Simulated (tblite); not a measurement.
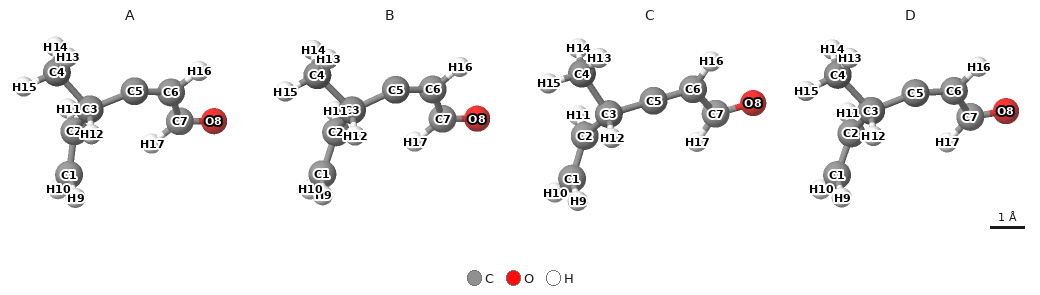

4 geometries from one relaxation of C7H9O (multiplicity 2), in shuffled order. A ball-and-stick model, seen from a free direction.

All numbers below come from GFN2-xTB geometry optimisation, gas phase in tblite 0.8.0. 

Question: Put them in the order of the run, from the start to the converged end.

Answer: C, D, B, A. They are steps 0, 26, 49, 106, at +0.260 eV, +0.092 eV, +0.017 eV relative to the last. Over 106 geometry steps the energy falls by 0.260 eV. The largest move after the best rigid fit is that of O8, 0.83 Å. Largest moves by element: O 0.83 Å, H 0.78 Å, C 0.54 Å. Near-neighbour distances that change, for instance: C7–O8 1.230 → 1.201 Å, C4–H13 1.108 → 1.087 Å, C1–C2 1.335 → 1.321 Å, C2–C3 1.521 → 1.508 Å. Bond angles that change, for instance: C3–C5–C6 178.9° → 145.6°, C5–C6–C7 121.3° → 126.7°, C7–C6–H16 117.1° → 112.8°. Cost: 0.64 s on 1 thread of Arm Neoverse V1, with other jobs on the host.
